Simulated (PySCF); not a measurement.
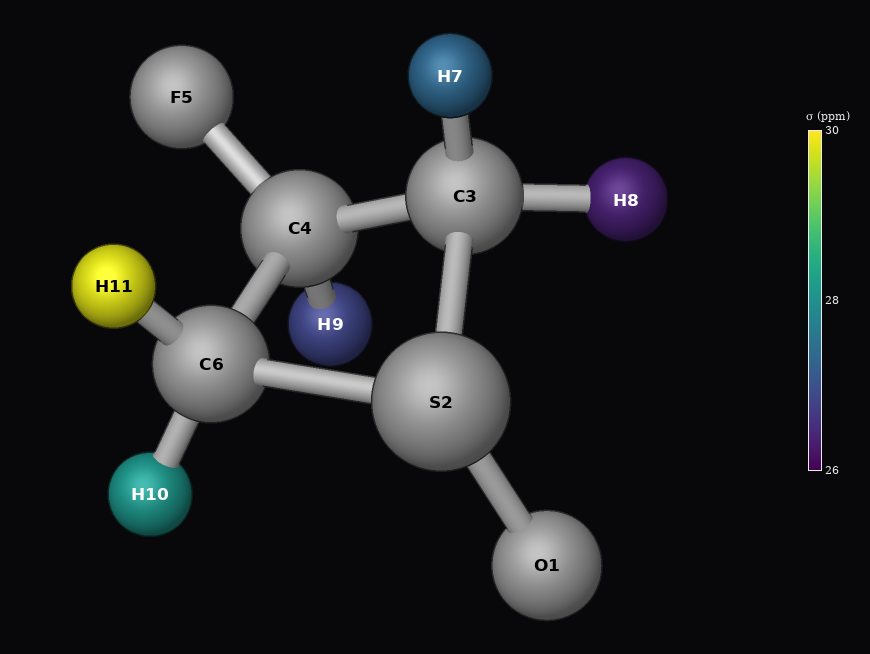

Atoms are coloured by their isotropic NMR shieldings (H only, the others grey). Geometry: a frame of a GFN2-xTB molecular-dynamics simulation, not a minimum. Level of theory: GIAO PBE0/pcSseg-1 NMR shielding, non-relativistic, gas phase (PySCF 2.14.0).

List the isotropic NMR shieldings of the H atoms.

```json
{"atom": "H7", "σ (ppm)": "27.33"}
{"atom": "H8", "σ (ppm)": "26.37"}
{"atom": "H9", "σ (ppm)": "26.83"}
{"atom": "H10", "σ (ppm)": "28.10"}
{"atom": "H11", "σ (ppm)": "29.81"}
```

Timing: the PBE0/pcSseg-1 NMR shielding run behind this (11 atoms in its input) took 39 s on one thread (processor not recorded).
